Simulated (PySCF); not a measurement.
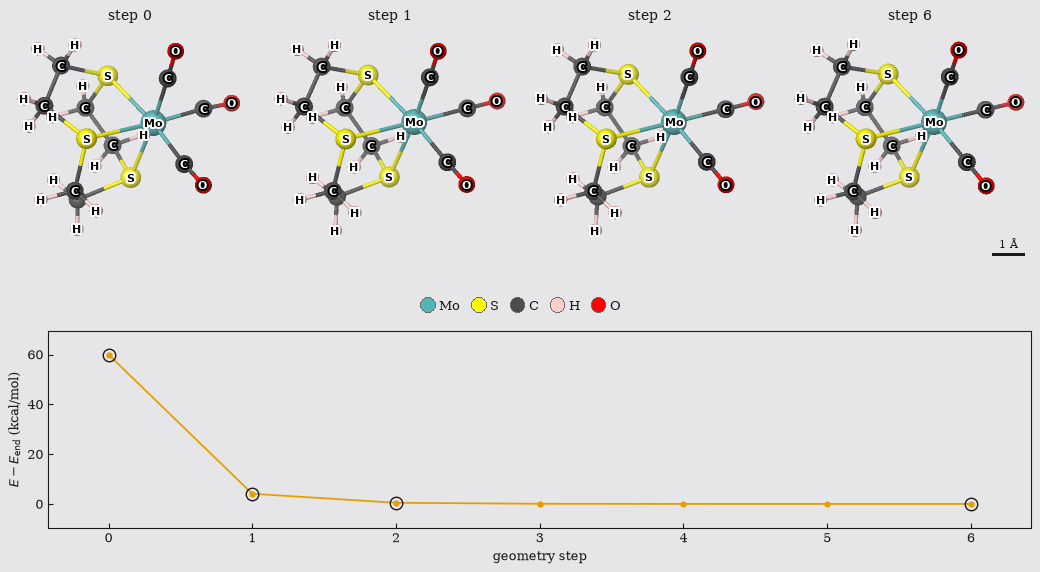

Frames of a relaxation of C9H12MoO3S3, marked on the history of the run. A ball-and-stick model, seen at a tilt.

The start comes from GFN2-xTB. Its atoms were then displaced at random by about 0.03 Å.

Computed with PBE0-D3(BJ)/def2-SVP geometry optimisation, gas phase in PySCF 2.14.0, density-fitted response routines. 

What happens along the run?

The energy falls by 60.0 kcal/mol in 6 geometry steps. The atom that moves furthest after the best rigid fit is an O atom (0.14 Å). Largest moves by element: O 0.14 Å, C 0.12 Å, Mo 0.11 Å, H 0.10 Å, S 0.06 Å. Some distances before and after: C–H 0.948 → 1.100 Å, C–C 1.627 → 1.514 Å, Mo–S 2.383 → 2.496 Å, C–O 1.064 → 1.158 Å. Among the angles between lasting bonds that change: H–C–H 119.9° → 107.1°, C–C–H 103.8° → 111.2°, C–C–H 103.2° → 110.4°. From step 0 to 1: an O atom moves most (0.19 Å), energy −55.9 kcal/mol. From step 1 to 2: a C atom moves most (0.06 Å), energy −3.62 kcal/mol. From step 2 to 6: an O atom moves most (0.05 Å), energy −0.47 kcal/mol.

Time and hardware: the PBE0-D3(BJ)/def2-SVP geometry optimisation behind this (28 atoms in its input) needed 3.6 min (wall time) on 2 threads of AMD EPYC 9R45, with a peak memory of 3.2 GiB. The host was shared, so the time is rough.
